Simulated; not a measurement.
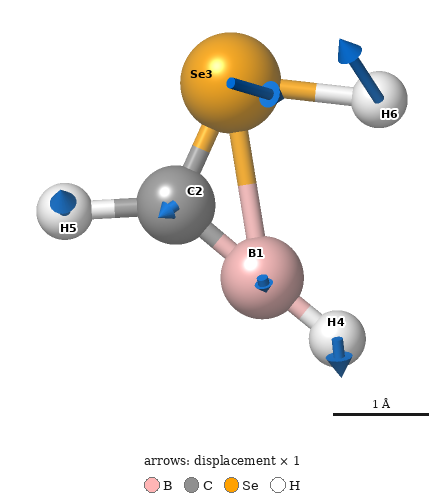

A relaxation of CH3BSe. The starting structure is drawn; blue arrows show the displacements, at their true length. The two geometries are superimposed by the best rigid fit.

The picture is a ball-and-stick view, seen face on.

The calculation used an electronic-structure code, RKS PBE-D4/def2-SVP.

The input:
```yaml
crystal:
  periodic: [false, false, false]
  atoms:
    - {symbol: B, position_ang: [-0.776982, 0.258316, -0.021889]}
    - {symbol: C, position_ang: [0.251455, 0.202305, -0.615628]}
    - {symbol: Se, position_ang: [1.143877, -0.488754, 0.230416]}
    - {symbol: H, position_ang: [-1.653170, 0.300333, 0.498424]}
    - {symbol: H, position_ang: [0.657592, 0.561362, -1.651607]}
    - {symbol: H, position_ang: [0.377229, -0.833563, 1.560283]}
basis:
  gaussian: {orbitals: def2-SVP}
hamiltonian: {xc: pbe, dispersion: d4}
relax: {f_tol: 0.03, max_steps: 250}
```

Command:
```bash
dft run in.yaml --threads 2 --pin off --events-out ev --progress --plain --max-ram 4352MiB
```

> What did the optimiser do to the structure, and how much energy did it gain?

Over 14 geometry steps the energy falls by 9.400 eV. The largest force component goes from 29 to 0.014 eV/Å. The atom that moves furthest after the best rigid fit is H6 (0.93 Å). Largest moves by element: H 0.93 Å, Se 0.88 Å, C 0.24 Å, B 0.20 Å. Near-neighbour distances that change, for instance: C2–Se3 1.411 → 1.966 Å, B1–C2 1.189 → 1.395 Å, B1–H4 1.020 → 1.198 Å, C2–H5 1.169 → 1.092 Å. Bond angles that change, for instance: B1–C2–Se3 105.7° → 76.5°, B1–Se3–H6 74.4° → 102.5°, B1–C2–H5 136.8° → 160.9°.

Time and hardware: the run behind this (6 atoms in its input) needed 16 s (wall time) on 2 threads of Arm Neoverse V2. The host was shared, and the program was a development build.
